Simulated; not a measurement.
C$_{2}$H$_{5}$FOSi: molecular dynamics (part 3 of 3)

C$_{2}$H$_{5}$FOSi; RKS PBE-D4/def2-SVP. It belongs to a series of runs on one base structure; here: dynamics from the highest image of the converged band.

Geometry of the input (Å):
```
F  -1.4962  1.9391  -0.2714
C  -1.0687  1.2674  0.8104
C  -0.5550  0.0261  0.7211
O  -0.4505  -0.6672  -0.4588
Si 1.3693  -0.8976  -1.2729
H  -1.1789  1.8102  1.7616
H  -0.1712  -0.4915  1.6168
H  1.4389  -2.4091  -1.4134
H  2.2259  -0.6303  -0.0446
H  -0.0303  0.0017  -1.4459
```

Log, continued
```
md step   197: t =    98.50 fs  T =  1982.6 K  F+E_penalty+E_count = -14776.31816867 eV  E_kin = 2.050161 eV  conserved = -14774.26800788 eV  (30 SCF iters, 3 dispersion substeps)
md step   198: t =    99.00 fs  T =  1936.0 K  F+E_penalty+E_count = -14776.26973133 eV  E_kin = 2.001959 eV  conserved = -14774.26777226 eV  (30 SCF iters, 3 dispersion substeps)
md step   199: t =    99.50 fs  T =  1876.2 K  F+E_penalty+E_count = -14776.20743016 eV  E_kin = 1.940133 eV  conserved = -14774.26729724 eV  (30 SCF iters, 3 dispersion substeps)
these checks for a lower state are left out or cut short: starts, cluster_reference, orbital_swaps, neighbouring_geometries, increment
1093 factors; their error is unknown
mean field -14775.95469136 eV, -543.0063194056 hartree, gradient 1.5e-5 eV, S^2 0.000000; 0 other end points of the search recorded, 0 dependent functions left out
the calculation of the forces begins
reference -14775.95472616 eV, -543.0063206846 hartree; 24, 24 occupied and 75, 75 virtual orbitals, 1093 factors
1093 factors; their error is unknown
mean field evaluation 1632: about -14775.8491 eV, gradient 8.4e0 eV
mean field -14775.95469136 eV, -543.0063194056 hartree, gradient 1.6e-5 eV, S^2 0.000000; 1 other end points of the search recorded, 0 dependent functions left out
the calculation of the forces begins
reference -14775.95472616 eV, -543.0063206846 hartree; 24, 24 occupied and 75, 75 virtual orbitals, 1093 factors
md step   200: t =   100.00 fs  T =  1810.2 K  F+E_penalty+E_count = -14776.13850272 eV  E_kin = 1.871873 eV  conserved = -14774.26662959 eV  (29 SCF iters, 3 dispersion substeps)
```

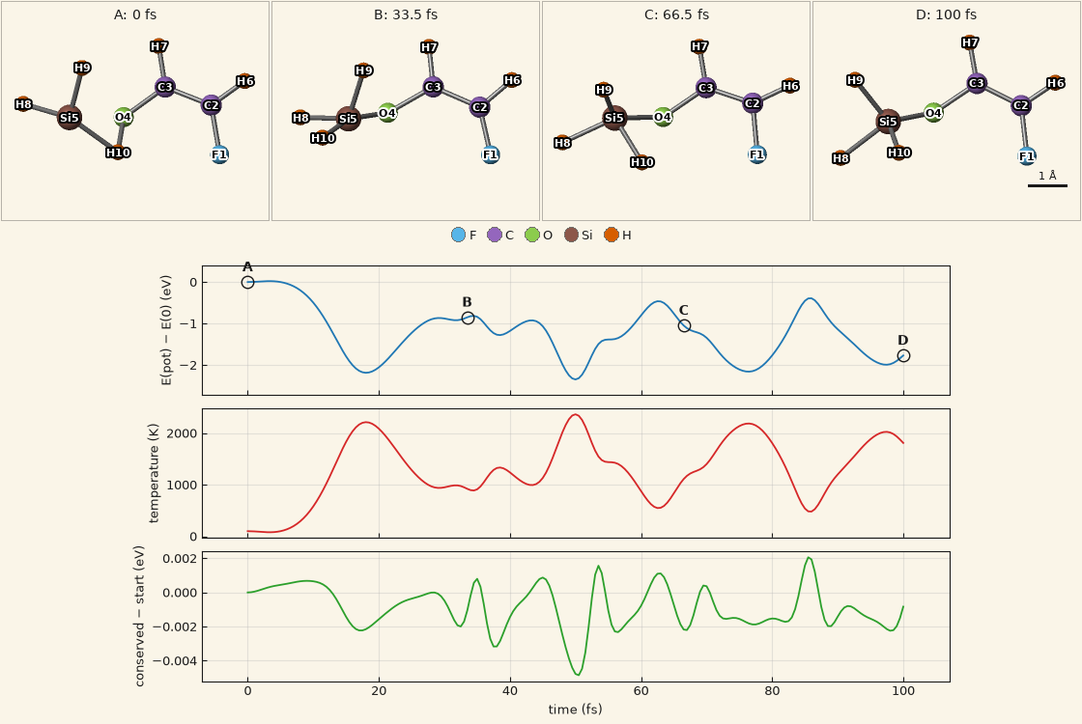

Frames of the molecular dynamics (ball-and-stick, seen on its broad side) above the curves, on which the letters mark them. The trajectory kept here has 201 frames over 100 fs. The temperature starts at 100 K, ranges from 79 to 2365 K and averages 1437 K over the second half. The potential energy ends 1.769 eV below its first value. The conserved quantity stays within 0.0069 eV. After an unweighted best fit of the last frame on the first, the root-mean-square displacement is 0.68 Å, and H10 has moved furthest (1.40 Å).

```
Total energy: -14776.13853752 eV, -543.0130756276 hartree
Atom 0 at    -1.398029     1.887402    -0.406720 Å, force     0.246481    -1.340026     1.868361 eV/Å
Atom 1 at    -1.138917     1.192136     0.780862 Å, force    -0.118534     1.572614    -1.006595 eV/Å
Atom 2 at    -0.510272     0.021761     0.844723 Å, force     0.625502    -1.105961    -1.192244 eV/Å
Atom 3 at    -0.268756    -0.678513    -0.320143 Å, force     0.693555    -0.361096    -0.067568 eV/Å
Atom 4 at     1.156856    -0.825787    -1.218339 Å, force     1.596758    -2.523238    -1.836699 eV/Å
Atom 5 at    -1.358387     1.721060     1.704745 Å, force    -0.354215     0.562528     0.189962 eV/Å
Atom 6 at    -0.143748    -0.499698     1.753258 Å, force    -0.461229     0.430508     0.106074 eV/Å
Atom 7 at     1.040663    -1.828795    -2.537146 Å, force    -0.534858     0.684620     1.787366 eV/Å
Atom 8 at     2.638035    -1.286678    -0.727064 Å, force    -1.647375     0.216817     0.516380 eV/Å
Atom 9 at     1.594608     0.276763    -2.009917 Å, force    -0.046086     1.863234    -0.365039 eV/Å
Dipole moment:     0.072911     0.020992     0.489875 e Å
```

Trajectory as extended XYZ (Å, eV, eV/Å), 10 of the 201 frames kept, from step=0 to step=200
```
10
Properties=species:S:1:pos:R:3:forces:R:3 step=0 time_fs=0.0 energy=-14774.36921 temperature=100.0
F    -1.4962    1.9391   -0.2714   -0.0017   0.0014  -0.0189
C    -1.0687    1.2674    0.8104    0.0071   0.0014   0.0304
C    -0.5550    0.0261    0.7211    0.0116  -0.0167  -0.0268
O    -0.4505   -0.6672   -0.4588   -0.0211  -0.0112   0.0143
Si    1.3693   -0.8976   -1.2729    0.0128   0.0056  -0.0040
H    -1.1789    1.8102    1.7616   -0.0020   0.0035  -0.0049
H    -0.1712   -0.4915    1.6168   -0.0032   0.0049   0.0078
H     1.4389   -2.4091   -1.4134   -0.0012   0.0008   0.0005
H     2.2259   -0.6303   -0.0446   -0.0005  -0.0021  -0.0002
H    -0.0303    0.0017   -1.4459   -0.0017   0.0125   0.0018
10
Properties=species:S:1:pos:R:3:forces:R:3 step=22 time_fs=11.0 energy=-14775.07551 temperature=783.6
F    -1.4946    1.9431   -0.2733   -0.1193   0.0821   0.0953
C    -1.0689    1.2626    0.8068    0.5059  -0.5913   0.0161
C    -0.5430    0.0112    0.6983    0.1714   0.3015   0.1988
O    -0.4457   -0.6860   -0.4465    0.7527  -0.8172   0.2167
Si    1.3407   -0.8885   -1.2453   -2.8336   0.5005   0.8971
H    -1.1011    1.7995    1.7722   -0.2029   0.0348  -0.1730
H    -0.1081   -0.4659    1.6044   -0.1513   0.1515   0.1294
H     1.4512   -2.3482   -1.5324    0.0740  -0.1248  -0.3446
H     2.2967   -0.5772   -0.1449    0.2660   0.3137  -0.0172
H     0.2949    0.0789   -1.8371    1.5370   0.1492  -1.0185
10
Properties=species:S:1:pos:R:3:forces:R:3 step=44 time_fs=22.0 energy=-14776.11334 temperature=1785.7
F    -1.4975    1.9473   -0.2680    0.1817  -0.3299   0.0338
C    -1.0413    1.2358    0.7853   -0.7367   1.3353  -0.4883
C    -0.5125    0.0173    0.7065    0.3762  -0.7379  -0.2820
O    -0.3695   -0.7553   -0.4429    1.4790   0.5009  -0.0999
Si    1.2217   -0.8570   -1.1974    1.0216   1.0583  -2.1448
H    -1.1862    1.8001    1.7251    0.1550  -0.3323   0.0599
H    -0.1814   -0.3890    1.6747    0.1273  -0.4148  -0.0221
H     1.4836   -2.2160   -1.8301   -0.4593   0.0558   0.6630
H     2.4036   -0.3589   -0.3616   -0.6947  -0.3582   0.3522
H     1.7822    0.0402   -2.6799   -1.4501  -0.7773   1.9283
10
Properties=species:S:1:pos:R:3:forces:R:3 step=67 time_fs=33.5 energy=-14775.21854 temperature=920.3
F    -1.4958    1.9439   -0.2709   -0.0296   0.3666  -0.7447
C    -1.0390    1.2419    0.7410    0.8276  -2.3185   1.5426
C    -0.4599   -0.0071    0.6999   -0.9100   0.9113  -0.7719
O    -0.2401   -0.7904   -0.4273   -3.8406   1.7212   1.2445
Si    1.1387   -0.7932   -1.2202    3.5740  -3.4207   1.7551
H    -1.2096    1.6445    1.7640   -0.0454   0.2757  -0.4086
H    -0.2161   -0.5580    1.6239    0.0394   0.3502   0.1448
H     1.0882   -2.2878   -1.6306    0.0162   0.4316   0.2530
H     2.0695   -0.3655   -0.0400   -0.2712  -0.3705  -0.2552
H     2.1428   -0.4952   -2.1424    0.6397   2.0530  -2.7597
10
Properties=species:S:1:pos:R:3:forces:R:3 step=89 time_fs=44.5 energy=-14775.35811 temperature=1057.1
F    -1.4847    1.9403   -0.2969    0.5712  -1.0930   0.7032
C    -1.0247    1.1681    0.7690   -1.9635   4.1448  -0.4839
C    -0.4642   -0.0014    0.6801    0.2024  -0.7908   2.0244
O    -0.3225   -0.7309   -0.3820    0.1684  -0.7855  -2.9312
Si    1.2066   -0.8225   -1.2259   -1.1034   1.6428  -0.8990
H    -1.2220    1.7141    1.7052    0.1984  -0.2289   0.1255
H    -0.1889   -0.4334    1.6615    0.1823  -0.2074   0.0921
H     0.8755   -2.2075   -1.3844    0.6495  -1.4577  -1.2464
H     1.8234   -0.6544    0.0686    1.8321   0.4019   0.4775
H     1.6749    0.2681   -2.6407   -0.7376  -1.6263   2.1378
10
Properties=species:S:1:pos:R:3:forces:R:3 step=111 time_fs=55.5 energy=-14775.75280 temperature=1436.2
F    -1.4525    1.8953   -0.3015   -0.6616   0.7254  -0.9675
C    -1.0922    1.2760    0.7864    1.9898  -2.9098   1.7041
C    -0.4986    0.0155    0.7797   -0.7073   0.9620  -2.2384
O    -0.4062   -0.6977   -0.4712    1.5102  -0.1229   2.5315
Si    1.2529   -0.8612   -1.2121   -0.3497  -1.5442   0.9788
H    -1.1652    1.7941    1.7664   -0.2786   0.2457  -0.3911
H    -0.0550   -0.4223    1.6994   -0.2894  -0.0209  -0.1861
H     1.4618   -2.2484   -2.0204   -0.4172   1.2442   0.8039
H     2.6492   -0.7415   -0.3342   -1.7069   0.1212  -0.6958
H     0.7172    0.2185   -1.9792    0.9107   1.2993  -1.5395
10
Properties=species:S:1:pos:R:3:forces:R:3 step=133 time_fs=66.5 energy=-14775.41599 temperature=1110.2
F    -1.4427    1.8664   -0.3276    0.0567   0.0151   0.7166
C    -1.0630    1.2700    0.8598   -0.7230   1.0943  -2.7168
C    -0.5514    0.0442    0.7323    1.1829  -1.5457   0.8347
O    -0.3835   -0.6792   -0.4345    1.0298  -0.6099   0.5418
Si    1.2342   -0.8944   -1.1900   -0.5416   2.7476  -2.1510
H    -1.2816    1.9583    1.6856    0.2049  -0.5472   0.5230
H    -0.1758   -0.4675    1.6359   -0.1313   0.0335   0.2371
H     1.6731   -1.7684   -2.3655   -1.1251  -0.9093   0.6459
H     2.6704   -0.5742   -0.8273   -0.3191  -0.2377   1.4801
H     0.9810    0.3584   -2.0116    0.3658  -0.0407  -0.1115
10
Properties=species:S:1:pos:R:3:forces:R:3 step=156 time_fs=78.0 energy=-14776.44647 temperature=2107.0
F    -1.4383    1.8556   -0.3320   -0.2269   1.2292  -0.9092
C    -1.0481    1.2603    0.7635    0.2112  -1.7334   1.0423
C    -0.5414    0.0164    0.7602    0.3460  -0.3983  -0.4071
O    -0.2716   -0.7111   -0.3676   -0.5280   0.4332  -0.1509
Si    1.1831   -0.8234   -1.2363    0.7963   1.1708   0.1301
H    -1.2611    1.6462    1.7631   -0.3802   0.9169   0.0186
H    -0.4177   -0.4985    1.7316    0.2909   0.0027  -0.0716
H     0.8228   -2.0866   -1.9913    0.5863   0.2349  -0.0131
H     2.1404   -0.7692   -0.0272    0.1235  -0.4595  -0.6795
H     1.8495    0.3936   -2.2346   -1.2191  -1.3966   1.0404
10
Properties=species:S:1:pos:R:3:forces:R:3 step=178 time_fs=89.0 energy=-14775.34202 temperature=1038.8
F    -1.4358    1.8949   -0.3689    0.7007  -0.9150  -0.2266
C    -1.0615    1.1869    0.7370   -0.5585   0.4248   0.3933
C    -0.4923   -0.0481    0.7924   -1.0541   2.0923   0.2994
O    -0.2182   -0.7105   -0.3194   -1.8623   0.7624  -0.3708
Si    1.1605   -0.7622   -1.2533    0.5042  -3.1234   1.8422
H    -1.3918    1.7865    1.5829    0.1440  -0.1777   0.8340
H    -0.3637   -0.5369    1.7829    0.1901   0.0431  -0.2194
H     0.5776   -2.0800   -1.6048    0.6058  -0.3401  -1.8558
H     1.7452   -1.4327    0.0359    1.5665   0.9000  -0.8655
H     1.8759    0.1355   -2.2182   -0.2366   0.3336   0.1692
10
Properties=species:S:1:pos:R:3:forces:R:3 step=200 time_fs=100.0 energy=-14776.13850 temperature=1810.2
F    -1.3980    1.8874   -0.4067    0.2465  -1.3400   1.8684
C    -1.1389    1.1921    0.7809   -0.1185   1.5726  -1.0066
C    -0.5103    0.0218    0.8447    0.6255  -1.1060  -1.1922
O    -0.2688   -0.6785   -0.3201    0.6936  -0.3611  -0.0676
Si    1.1569   -0.8258   -1.2183    1.5968  -2.5232  -1.8367
H    -1.3584    1.7211    1.7047   -0.3542   0.5625   0.1900
H    -0.1437   -0.4997    1.7533   -0.4612   0.4305   0.1061
H     1.0407   -1.8288   -2.5371   -0.5349   0.6846   1.7874
H     2.6380   -1.2867   -0.7271   -1.6474   0.2168   0.5164
H     1.5946    0.2768   -2.0099   -0.0461   1.8632  -0.3650
```

Summary

| quantity | value |
| --- | --- |
| outcome | finished |
| mean temperature over the second half | 1437 K |
| trajectory | 200 steps, 100 fs |
| ensemble | nve |
| temperature in the input | 100.0 K |
| time step | 0.5 fs |
| potential energy (last step) | −14776.1385 eV |
| mean-field energy (last step) | −14775.9547 eV |
| largest force (length of the vector) (last step) | 3.506 eV/Å |
| hardware | 2 threads of Arm Neoverse V2, 24 GiB of memory available, shared host |
| wall time | 4.4 min (CPU time 8.5 min) |
| peak memory | 0.12 GiB |

Notes

So short a trajectory is not equilibrated.
